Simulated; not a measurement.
# C2H8SeSi: atomisation energy from a Python script

How much energy holds C2H8SeSi together? Wanted for C2H8SeSi: an atomisation energy.

Computed with the Python package of the program. Level of theory: CAM-B3LYP/def2-SVP.

## Step 1: The system

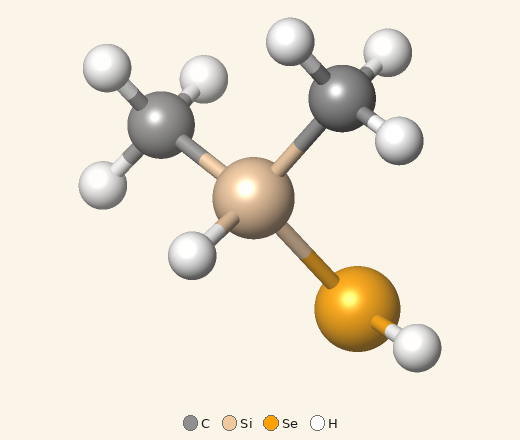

The starting structure, viewed from a chosen angle; carbon grey, silicon light orange, selenium orange, hydrogen white.

The script reads c2h8sesi.xyz:

```xyz
12

C    -0.63010    1.44170   -0.60920
Si   -0.33180   -0.03010    0.41190
C     1.36260   -0.64300    0.03560
Se   -1.76500   -1.64720   -0.09600
H    -0.59570    1.21930   -1.71410
H    -1.70340    1.86810   -0.40600
H     0.08390    2.28200   -0.37180
H    -0.39610    0.33370    1.83150
H     2.13520    0.16560    0.33640
H     1.60450   -1.54300    0.68780
H     1.46530   -0.90440   -1.00490
H    -1.15250   -2.59780    0.93260
```

## Step 2: Script

The input, tae.py:

```python
"""Atomisation energy of C2H8SeSi at the given geometry."""

from collections import Counter

import dft as az

BASIS = "def2-SVP"
XC = "cam_b3lyp"


def single_point(molecule, charge=0, unpaired=0):
    calc = molecule.calculation().basis(gaussian=BASIS).functional(XC)
    if charge:
        calc = calc.charge(charge)
    if unpaired:
        calc = calc.spin("collinear", total=unpaired)
    report = calc.run(threads=1).report
    if report["published_state_doubts"]:
        print("  doubts:", report["published_state_doubts"])
    return report["free_energy_ev"]

molecule = az.Crystal.molecule_from_extxyz("c2h8sesi.xyz")

# unpaired electrons of the ground-state atoms
unpaired = {"C": 2, "Si": 2, "Se": 2, "H": 1}
counts = Counter(site.symbol for site in molecule.cartesian_sites)
atom_energy = {s: single_point(az.Crystal.molecule().atom(s, (0, 0, 0)), 0, unpaired[s]) for s in counts}
whole = single_point(molecule, 0, 0)
for s, e in atom_energy.items():
    print(f"{s:2s} x{counts[s]}  {e:14.5f} eV")
print(f"C2H8SeSi: {whole:.5f} eV")
split = sum(counts[s] * e for s, e in atom_energy.items()) - whole
print(f"atomisation energy (no zero-point term): {split:.3f} eV, {split / sum(counts.values()):.3f} eV an atom")
```

## Step 3: The input behind the calls

The package turns the script's settings into the engine's input (first run):

```yaml
crystal:
  periodic: [false, false, false]
  atoms:
    - { symbol: C, position_ang: [0.0, 0.0, 0.0] }
basis:
  gaussian:
    orbitals: def2-SVP
hamiltonian:
  xc: cam_b3lyp
magnetization:
  spin_polarized: true
  initial_magnetization: 2.0
```

## Step 4: The run

On the command line:

```bash
$ python tae.py
```

Log:

```text
C  x2     -1028.36030 eV
Si x1     -7871.66477 eV
Se x1    -65343.23951 eV
H  x8       -13.54842 eV
C2H8SeSi: -75422.70381 eV
atomisation energy (no zero-point term): 42.692 eV, 3.558 eV an atom
```

Run time: 6.2 s. Hardware: 1 thread of Arm Neoverse V2, shared host; peak memory 0.38 GiB.

## Step 5: What changed from run to run

The engine's inputs for some of the other runs:

Run 2, against run 1:

```diff
@@ -4 +4 @@
-    - { symbol: C, position_ang: [0.0, 0.0, 0.0] }
+    - { symbol: Si, position_ang: [0.0, 0.0, 0.0] }
```

Run 3, against run 1:

```diff
@@ -4 +4 @@
-    - { symbol: C, position_ang: [0.0, 0.0, 0.0] }
+    - { symbol: Se, position_ang: [0.0, 0.0, 0.0] }
```

Run 5, against run 1:

```diff
@@ -4 +4,12 @@
-    - { symbol: C, position_ang: [0.0, 0.0, 0.0] }
+    - { symbol: C, position_ang: [-0.6301, 1.4417, -0.6092] }
+    - { symbol: Si, position_ang: [-0.3318, -0.0301, 0.4119] }
+    - { symbol: C, position_ang: [1.3626, -0.643, 0.0356] }
+    - { symbol: Se, position_ang: [-1.765, -1.6472, -0.096] }
+    - { symbol: H, position_ang: [-0.5957, 1.2193, -1.7141] }
+    - { symbol: H, position_ang: [-1.7034, 1.8681, -0.406] }
+    - { symbol: H, position_ang: [0.0839, 2.282, -0.3718] }
+    - { symbol: H, position_ang: [-0.3961, 0.3337, 1.8315] }
+    - { symbol: H, position_ang: [2.1352, 0.1656, 0.3364] }
+    - { symbol: H, position_ang: [1.6045, -1.543, 0.6878] }
+    - { symbol: H, position_ang: [1.4653, -0.9044, -1.0049] }
+    - { symbol: H, position_ang: [-1.1525, -2.5978, 0.9326] }
@@ -10,3 +20,0 @@
-magnetization:
-  spin_polarized: true
-  initial_magnetization: 2.0
```

## Step 6: The engine's runs

From the records of these 5 runs:

```tsv
run	system	unpaired or total moment	energy (eV)	<S²>	SCF cycles	CPU time (s)
1	C	2	-1028.3603	2.00	11	0.13
2	Si	2	-7871.6648	2.00	11	0.2
3	Se	2	-65343.2395	2.00	11	0.4
4	H	1	-13.5484	0.75	8	0.07
5	C2H8SeSi	not set	-75422.7038	0.00	16	5
```

Totals carry meaning only in balanced differences at one level of theory.

## Step 7: Outcome

| quantity | value |
| --- | --- |
| atomisation energy, no zero point | 42.692 eV |
| runs compared | 5 |

Zero-point motion and spin-orbit terms of the atoms are left out, and both would lower it. 42.692 eV from the electronic energies, without the zero-point term. What to keep in mind:
- The geometry is a force-field or estimated start, not a minimum of this method, and the basis set is short of its limit. All parts are taken at fixed geometry, without zero-point energy.
- The spin-orbit lowering of heavy atoms is left out.
